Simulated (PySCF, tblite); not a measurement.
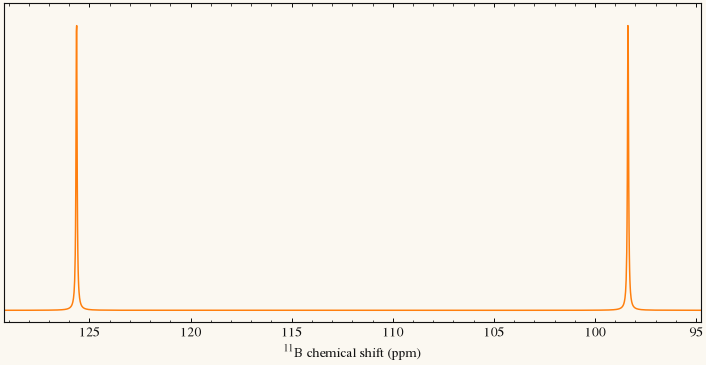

GIAO shifts, PBE0/pcSseg-1 in PySCF, at a GFN2-xTB geometry (a minimum by its frequencies), against BF₃.OEt₂ for ¹¹B computed at the same level. Gas phase, fully decoupled, line heights follow the number of nuclei, widths are arbitrary (no quadrupolar broadening); values of one conformer, averaged over methyl-type rotors and exact or near symmetry; other conformers aren't averaged in.

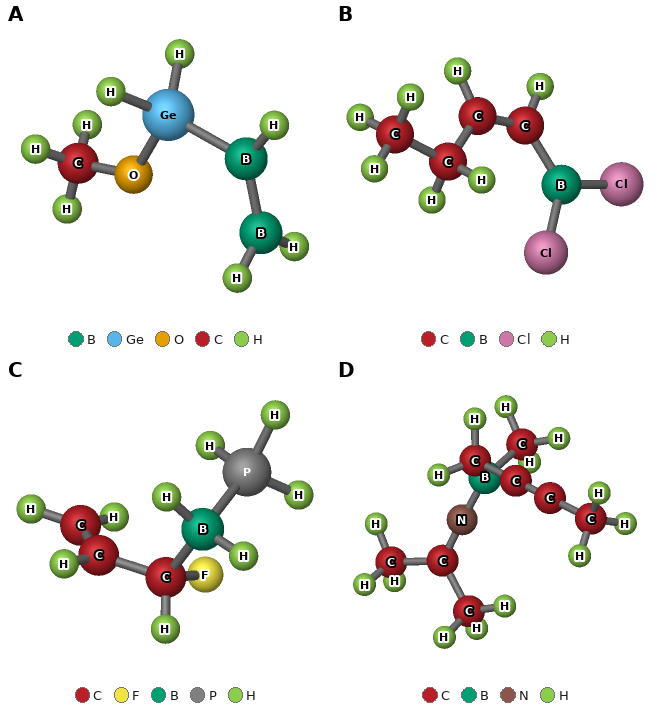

Which structure fits the spectrum? Choose among the lettered structures.

Structure A, CH₈B₂GeO, SMILES B[BH][GeH2][O]C, singlet. Its ¹¹B signals: 125.6 (1 B), 98.4 (1 B) ppm.

Note: the tight-binding geometry is rougher than a DFT one and adds to the error; relativity, spin-orbit coupling included, is left out, which matters for Ge nuclei and their neighbours.
